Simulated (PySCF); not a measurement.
## Electronic structure of C4H12AlF2N in real space

```xyz
20

C    -1.3832   -0.1474    0.6747
N    -0.5111    0.1887   -0.4621
C    -0.0174    1.5691   -0.3396
C    -1.2379    0.0195   -1.7273
Al    1.0929   -1.1005   -0.4943
C     1.9976   -0.7196    1.2877
F     2.4130    0.5959    1.3773
F     1.1405   -0.9154    2.3565
H    -1.7428   -1.1790    0.5616
H    -0.8113   -0.0805    1.6084
H    -2.2476    0.5380    0.7127
H     0.6482    1.7925   -1.1846
H    -0.8601    2.2820   -0.3405
H     0.5591    1.6732    0.5880
H    -1.5745   -1.0222   -1.8200
H    -2.1140    0.6902   -1.7645
H    -0.5692    0.2494   -2.5681
H     0.3545   -2.5224   -0.5651
H     1.9027   -0.5610   -1.7685
H     2.8936   -1.3309    1.5128
```

Geometry: PBE0-D3(BJ)/def2-SVP.

Level of theory: B3LYP/def2-SVPD, SCF density, gas phase in PySCF 2.14.0.

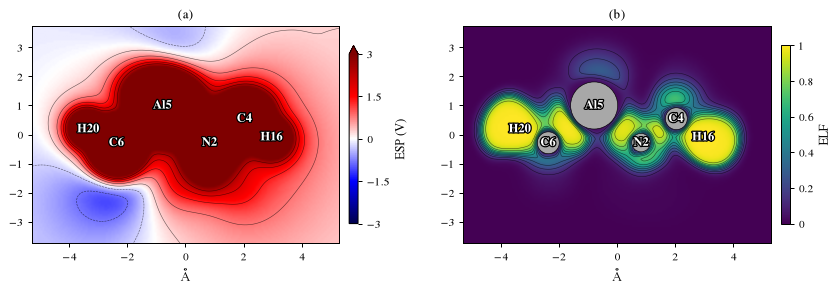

Figure 1. (a) molecular electrostatic potential; (b) electron localisation function on the plane of atoms N2, C4 and H16. Grey discs cover the atomic cores in the ELF map.

Read the bonding off the picture.

The plane passes through N, C, Al and H nuclei. C–N (1.47 Å): the ELF peaks at about 0.95 between the atoms: localised, covalent bonding. C–Al (2.03 Å): the ELF peaks at about 1 between the atoms, as expected for a polar covalent bond. Al–N (2.06 Å): the ELF peaks at about 0.95 in the valence shell of N, 0.8 Å from its nucleus, and is about 0.80 at the midpoint. C–H (1.10 Å): the ELF climbs to about 1 towards the hydrogen, as it does in any bond to H (a covalent bond by its length). In this plane, outside the dense part of the molecule, the potential is most negative (−1.1 V) near F8, which lies off the plane.

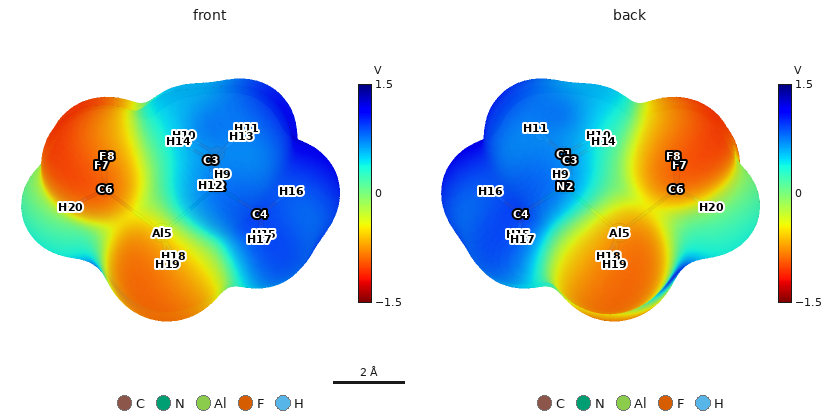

Figure 2. The molecular electrostatic potential painted on the density surface at 0.001 e/bohr³, seen from the front and from behind; red is negative and blue positive.

Describe the electrostatic potential map.

The most negative region (about −1.1 V) lies over F7 and F8, the most positive (about +1.2 V) over H11, H13 and H16.

Run time: the TDDFT B3LYP/def2-SVPD run behind this (20 atoms in its input) needed 7.1 min of wall time on one thread of Arm Neoverse N1, with a peak memory of 1.1 GiB. The host was shared with other jobs.
